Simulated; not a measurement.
## AlAs: single-point calculation

System: AlAs (slab, 4 atoms in the cell).
Method: DFT PBE+D3(BJ), scalar-relativistic, plane waves, PAW, PAW set soft_1, no spin polarisation.

Figures and captions count atoms from 1; the log counts them from 0 in places.

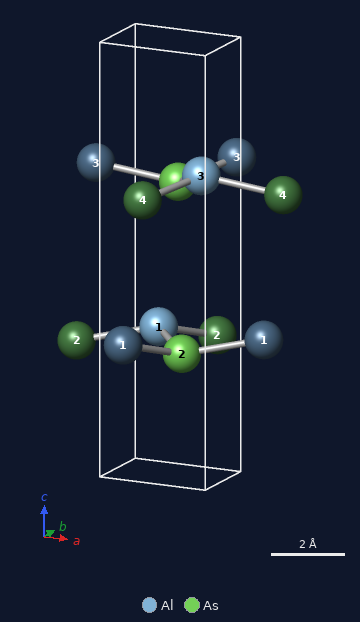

Figure 1. The structure (ball-and-stick view of the cell of the calculation, with the vacuum cut short, seen slightly off an axis; neighbours outside the cell are drawn fainter; atoms are numbered from 1 in the order of the input).

### The input
```yaml
crystal:
  lattice:
    - [4.0381638297, 0.0, 0.0]
    - [-2.0190819148, 3.4971524611, 0.0]
    - [0.0, 0.0, 18.4172773816]
  atoms:
    - { symbol: Al, position: [0.3333333333, 0.6666666667, 0.2692384215] }
    - { symbol: As, position: [0.6666666667, 0.3333333333, 0.244335789] }
    - { symbol: Al, position: [0.8888888889, 1.2222222222, 0.5205588852] }
    - { symbol: As, position: [0.5555555556, 1.5555555556, 0.4956562526] }
basis:
  ecutwfc: 420
kpoints:
  mp_grid: { grid: [9, 9, 1] }
hamiltonian:
  xc: pbe
  pseudopotentials: { kind: paw, paw: { folder: soft_1 } }
  dispersion: d3bj
scf:
  occupations: { method: gaussian, width: 0.05 }
output:
  forces: true
  eigenvalues: true
  write_density: true
  write_potential: true
  elf: true
  volumetric_format: npy
efield:
  axis: 3
  dipole_correction: true
  ramp_width: 0.04
```

Launch command:
```bash
dft run input.yaml --threads 1 --pin off --max-ram 3072MiB --backend cpu --events-out ev --progress --plain --runs-dir out
```

### What the program printed
```
Engine: dft, x86_64-unknown-linux-gnu
Pseudopotentials: kind: paw
Pseudopotential: Al, paw, valence charge 3, recommended cutoff 420 eV (normal), [file]
Pseudopotential: As, paw, valence charge 15, recommended cutoff 420 eV (normal), [file]
Functional definition: PBE
  parameter kappa = 0.804
  parameter beta = 0.06672455060314922
  exchange = pbe_x(kappa = kappa, mu = beta*pi^2/3)
  correlation = pbe_c(beta = beta)
Crystal: 4 atoms, lattice volume = 260.090 Å³
Basis set: ecut = 420 eV, 5125 PW (Γ), exchange–correlation on 54×54×250 points (8 copies of the dense FFT grid, shifted against one another)
Bands: 22, of which v1, the nominal top of the filled ones, is band 18 counted from 1 (17 counted from 0)
Symmetry: 1 space group operations
Space group: P1 (ITA 1), of the structure as read, at distance tolerance 6.4e-5 Å
k-points: 41 of 81 (time reversal used)
Non-local potential: Al, projectors of the file, l = 0: 2, l = 1: 2, l = 2: 1
Non-local potential: As, projectors of the file, l = 0: 2, l = 1: 2, l = 2: 3, l = 3: 1
PAW form: soft (Blöchl's): semilocal exchange-correlation on the pseudo side does not see the compensation charge
PAW one-centre angular grid: Al, 110 points (default); XC on 64 Gauss nodes
PAW one-centre angular grid: As, 590 points (default); XC on 64 Gauss nodes
Initial density: superposition of atomic densities (neutral atoms: chi_scale 0, normalization atom)
Initial wavefunctions: pseudopotential atomic-orbital guess
Functional: x = pbe(κ = 0.804, μ = 0.2195149727645171), c = pbe(β = 0.06672455060314922)
SCF iter   1: F=—  HF=-10788.825090 eV  |F-HF|=—  |Δ(HF+E_count)|=         —  Δρ=2.55e-2  dr2=3.29e0  ethr=3.10e-3  p=0.000 e·Å  D=1.09e-7 V/Å  ΔV_dip=-0.00 eV  dr2_dipole=2.22e-1  V_vac-E_F(+/−)=5.88/5.88 eV  ⟨swp⟩=7.6  Hψ=4813  notcnv=0
efield: sawtooth ramp at fractional position 0.8624 (placed from the atoms, in the widest stretch of the axis that holds none; the zero of the levels goes with the place), width 0.0400; the density the first Hamiltonian is built on has a dipole p = 0.000 e·Å; the dipole correction subtracts the counter field D = 1.09e-7 V/Å, which shifts the + side's vacuum level by -0.00 eV against the − side's; the planar-averaged density in the ramp window peaks in size at 1.1e-7 e/Å³
preconditioner: auto → Resta (q_TF=auto, 1.962 Å⁻¹)  ε∞=2.3  [insulator: Δε(μ)=1.774 eV  Ē_g=7.953 eV  σ=0.050 eV  W_gap=1.00  n_scr=40 (ndim 8)  ℏωp=9.2 eV  f_vac=0.494  D(μ)=0.00/eV (n_scr^D=0)  ε∞_Penn≈2.3  vacuum switching on, ρ_ref=4.6e-3 e/Å³]
SCF iter   2: F=—  HF=-10788.035039 eV  |F-HF|=—  |Δ(HF+E_count)|=   7.90e-1  Δρ=1.17e-2  dr2=4.68e-1  ethr=3.10e-3  p=0.183 e·Å  D=1.27e-1 V/Å  ΔV_dip=-2.34 eV  dr2_dipole=2.90e-2  V_vac-E_F(+/−)=3.80/6.15 eV  ⟨swp⟩=3.2  Hψ=1853  notcnv=0
SCF iter   3: F=—  HF=-10787.931419 eV  |F-HF|=—  |Δ(HF+E_count)|=   1.04e-1  Δρ=5.22e-3  dr2=1.08e-1  ethr=1.30e-3  p=0.100 e·Å  D=6.93e-2 V/Å  ΔV_dip=-1.28 eV  dr2_dipole=1.09e-2  V_vac-E_F(+/−)=4.02/5.29 eV  ⟨swp⟩=3.4  Hψ=1848  notcnv=0
SCF iter   4: F=—  HF=-10787.915709 eV  |F-HF|=—  |Δ(HF+E_count)|=   1.57e-2  Δρ=1.00e-3  dr2=3.73e-3  ethr=3.00e-4  p=0.137 e·Å  D=9.55e-2 V/Å  ΔV_dip=-1.76 eV  dr2_dipole=5.72e-4  V_vac-E_F(+/−)=3.49/5.25 eV  ⟨swp⟩=3.7  Hψ=1534  notcnv=0
SCF iter   5: F=—  HF=-10787.917405 eV  |F-HF|=—  |Δ(HF+E_count)|=   1.70e-3  Δρ=3.35e-4  dr2=5.29e-4  ethr=1.03e-5  p=0.128 e·Å  D=8.89e-2 V/Å  ΔV_dip=-1.64 eV  dr2_dipole=5.66e-5  V_vac-E_F(+/−)=3.49/5.13 eV  ⟨swp⟩=2.0  Hψ=1962  notcnv=0
SCF iter   6: F=—  HF=-10787.917480 eV  |F-HF|=—  |Δ(HF+E_count)|=   7.50e-5  Δρ=1.49e-4  dr2=8.52e-5  ethr=1.47e-6  p=0.130 e·Å  D=9.06e-2 V/Å  ΔV_dip=-1.67 eV  dr2_dipole=9.46e-7  V_vac-E_F(+/−)=3.48/5.15 eV  ⟨swp⟩=2.0  Hψ=1640  notcnv=0
SCF iter   7: F=—  HF=-10787.917502 eV  |F-HF|=—  |Δ(HF+E_count)|=   2.18e-5  Δρ=4.37e-5  dr2=2.84e-5  ethr=2.37e-7  p=0.131 e·Å  D=9.13e-2 V/Å  ΔV_dip=-1.68 eV  dr2_dipole=7.68e-7  V_vac-E_F(+/−)=3.46/5.14 eV  ⟨swp⟩=2.0  Hψ=1230  notcnv=0
SCF iter   8: F=—  HF=-10787.917499 eV  |F-HF|=—  |Δ(HF+E_count)|=   2.35e-6  Δρ=1.69e-5  dr2=1.03e-6  ethr=7.89e-8  p=0.131 e·Å  D=9.11e-2 V/Å  ΔV_dip=-1.68 eV  dr2_dipole=8.59e-8  V_vac-E_F(+/−)=3.46/5.14 eV  ⟨swp⟩=3.0  Hψ=1435  notcnv=0
SCF iter   9: F=-10787.917501 eV  HF=-10787.917500 eV  |F-HF|=9.65e-8  |Δ(HF+E_count)|=   9.80e-7  Δρ=3.71e-6  dr2=7.12e-8  ethr=2.78e-10  p=0.131 e·Å  D=9.10e-2 V/Å  ΔV_dip=-1.68 eV  dr2_dipole=1.14e-8  V_vac-E_F(+/−)=3.46/5.13 eV  ⟨swp⟩=10.2  Hψ=7324  notcnv=0
SCF 1 converged in 9 iterations: F = -10787.917501 eV  dr2 = 7.12e-8
  greatest PAW one-centre occupation: 0.999 electrons in one spin orbital (limit 2), on the As atom at site 3 (counted from 0), in its partial waves of l = 2
WARN: The output density's exchange-correlation potential varies sharply where the density is thin. Do not read a vacuum level from v_tot or v_xc, or from such a field of the output density. On a cell that repeats whose density bears no net charge and no dipole along the vacuum's axis use v_es (v_loc + v_h of the components); under efield.dipole_correction with no amplitude use v_es + v_field, which holds any external_charges[].barrier, or the levels of the report's work_function block, which leave it out; under a non-zero efield.amplitude the vacuum is tilted and has no level; on a cell that repeats and bears such a dipole with no correction it is tilted too, and efield.dipole_correction with no amplitude gives each side of its ramp a level where efield: is served; in a cell that repeats whose density bears a net charge (total_charge, or a fill off its count) it is curved and has none; of a slab under crystal.periodic whose density bears no net charge use v_es, which has a level on each side, short of where the two are joined; of another it falls or rises all the way out and has none; of a slab beside external_charges read slab_vacuum_level instead, which it has where they leave it neutral. The grid or the basis barely resolves most such structure, and the values can differ between equally converged runs; as a rule a tighter scf.convergence.dr2_threshold does not remove it. Where the density itself ripples (under the LDA too) a higher basis.ecutwfc lessens it. The files hold the spikes' plane waves up to the density's cutoff. Files: v_tot_of_output_density and the like, and their columns of v_z.tsv (output.write_potential); v_xc_of_output_density and the like, and their columns of v_comp_z.tsv (output.write_potential_components). Measured: with its Gaussian average of σ = 0.25 Å subtracted twice, the exchange-correlation potential is over 0.1 eV at 7 of the grid points where the equally averaged density (valence and model cores) is under 1e-3 e/Å³, and 0.142 eV at the most among them, at an averaged density of 3.7e-8 e/Å³. See output.write_potential in the manual, Limitations
SCF converged after 9 iterations
Free energy (F): -10787.917501 eV
Harris-Foulkes:  -10787.917500 eV  (|F-HF|=9.65e-8)
Internal energy: -10787.917501 eV  (E = F + TS)
E sigma→0 (E₀):  -10787.917501 eV
Fermi energy:    -0.383099 eV
Dipole field:    D = 0.091154 V/Å  (p = 0.131020 e·Å, saw-weighted, corrected)
Work function:   Φ+ = 3.4574 eV   Φ− = 5.1362 eV
Levels:          The Fermi level and band energies are counted from a zero that moves with the ramp; work functions are not
--- Per-component energies (eV) ---
  E_band       = -797.356720
  E_kinetic    = 236.911195
  E_local      = -13334.242308  (includes V_loc(G=0)·N_el)
  E_nonlocal   = -766.026921
  E_hartree    = 6749.567860
  E_xc         = -213.496445
  E_vxc        = -202.032090  (∫ρ·V_xc dr)
  E_paw        = -4965.755490  (= ΣΔE_a)
  E_vpaw       = -231.614103  (= ΣTr[D̂ρ^β])
  E_aug_tail   = -0.000016  (compensation charges beyond the density's cutoff)
  E_efield     = 0.005971  (sawtooth field / dipole correction)
  E_vefield    = 0.513622  (∫n·V_field dr)
  E_ewald      = 1505.785498
  E_disp       = -0.666845  (pairwise vdW)
  E_smearing   = -0.000000  (= −TS)
  E_closure    = 0.000000  (closes the sum)
  Σ components = -10787.917501   (vs F -10787.917501, Δ=0.00e0)
--- Forces (eV/Å), atoms counted from 1 ---
  atom   1  Al     0.00784304     0.00231888     0.09054799
  atom   2  As     0.02299917    -0.02003892     0.02691752
  atom   3  Al     0.00341813    -0.00771790    -0.04017215
  atom   4  As    -0.03425939     0.02543564    -0.07733057
  max |Σ_I F_I| component: 3.72e-5 eV/Å
--- Band table (eV; the first three rows and the last of 41) ---
  k-point 0: bands = ["-35.9350", "-35.9349", "-35.9008", "-35.9005", "-35.9004", "-35.0674", "-35.0670", "-35.0301", "-35.0298", "-35.0285", "-12.6046", "-11.7375", "-3.9183", "-2.8206", "-2.2575", "-2.2550", "-1.3928", "-1.3919", "0.0843", "1.0073", "2.0277", "3.0582"]
  k-point 1: bands = ["-35.9350", "-35.9348", "-35.9008", "-35.9006", "-35.9003", "-35.0674", "-35.0669", "-35.0301", "-35.0298", "-35.0284", "-12.5059", "-11.6388", "-3.8741", "-3.1726", "-2.7320", "-2.4286", "-2.1831", "-1.5640", "0.7111", "1.7030", "2.2168", "2.9711"]
  k-point 2: bands = ["-35.9351", "-35.9344", "-35.9008", "-35.9007", "-35.9001", "-35.0674", "-35.0666", "-35.0302", "-35.0299", "-35.0282", "-12.2291", "-11.3619", "-4.7505", "-3.9162", "-3.2654", "-2.7938", "-2.2127", "-1.9295", "1.0400", "1.9062", "2.1400", "3.0776"]
  k-point 40: bands = ["-35.9350", "-35.9339", "-35.9011", "-35.9006", "-35.8996", "-35.0674", "-35.0661", "-35.0304", "-35.0299", "-35.0278", "-11.6221", "-10.7549", "-6.4097", "-5.5458", "-3.7126", "-2.8550", "-2.4182", "-1.3791", "0.7283", "1.6319", "1.7753", "2.4983"]
```

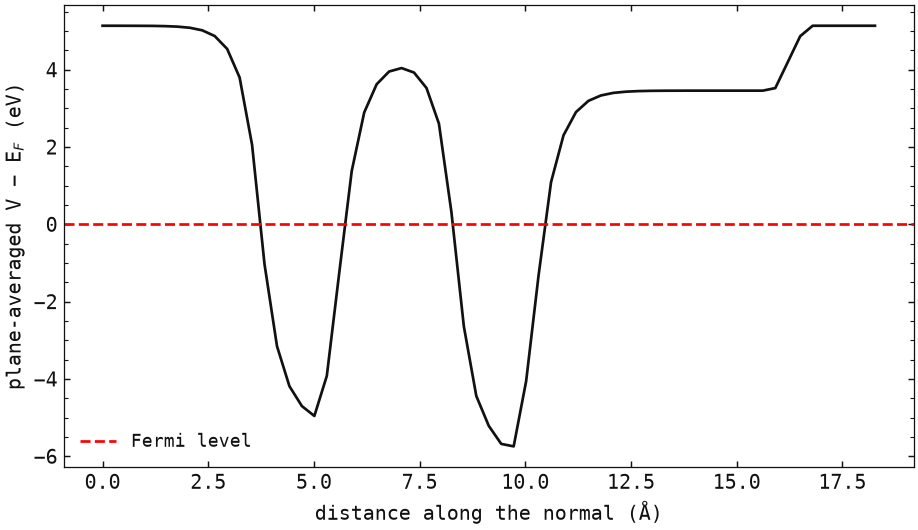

Figure 2. Plane average of the electrostatic potential energy of an electron across the cell, from the Fermi level. The vacuum level lies 3.46 eV above the Fermi level on the upper side and 5.14 eV on the lower.

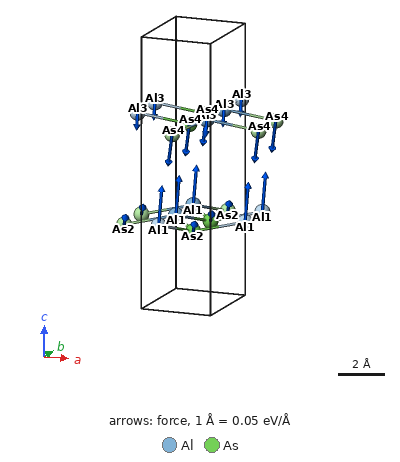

Figure 3. Forces on the atoms as blue arrows (ball-and-stick view of the 1 × 2 repeat of the cell, with the vacuum cut short, seen slightly off an axis; neighbours outside the cell are drawn fainter; atoms are numbered from 1 in the order of the input). The largest act on Al1 (0.09 eV/Å); As4 (0.09 eV/Å); Al3 (0.04 eV/Å); As2 (0.04 eV/Å). The geometry is not a stationary point of this energy.

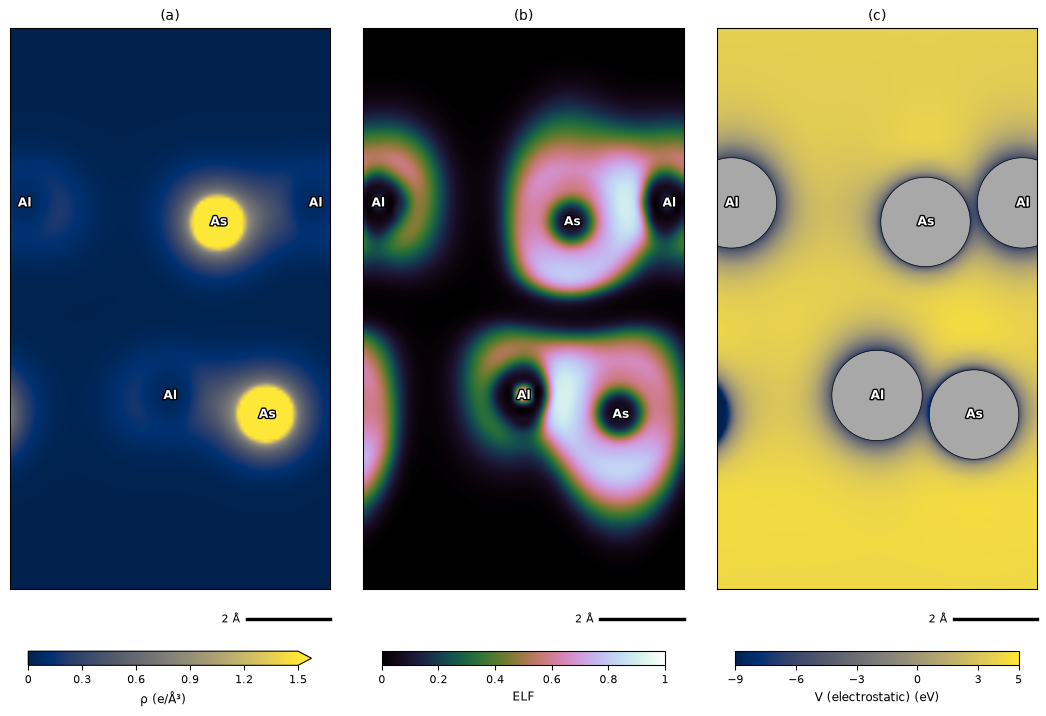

Figure 4. (a) valence electron density; (b) ELF; (c) electrostatic potential (local pseudopotential plus Hartree) felt by an electron on the (110) plane of the calculation cell, a cut from vacuum to vacuum. Grey discs, where drawn, cover atomic cores. The density dies away to nearly zero in the vacuum. The fields are those of the smooth PAW valence density.

### Results in brief

- outcome: converged
- electrons treated: 36
- free energy: −10787.9175 eV
- work function, top face: 3.46 eV
- work function, bottom face: 5.14 eV
- Fermi energy: −0.383 eV
- gap on the k-point mesh: 0.94 eV
- work function (upper face): 3.46 eV
- largest force (length of the vector): 0.091 eV/Å
- hardware: 1 thread of Intel Xeon (Granite Rapids), 32 GiB of memory available, shared host
- wall time: 14 s
- peak memory: 0.52 GiB

### Remarks

Warnings of the run: the exchange-correlation potential is rough where the density is thin.
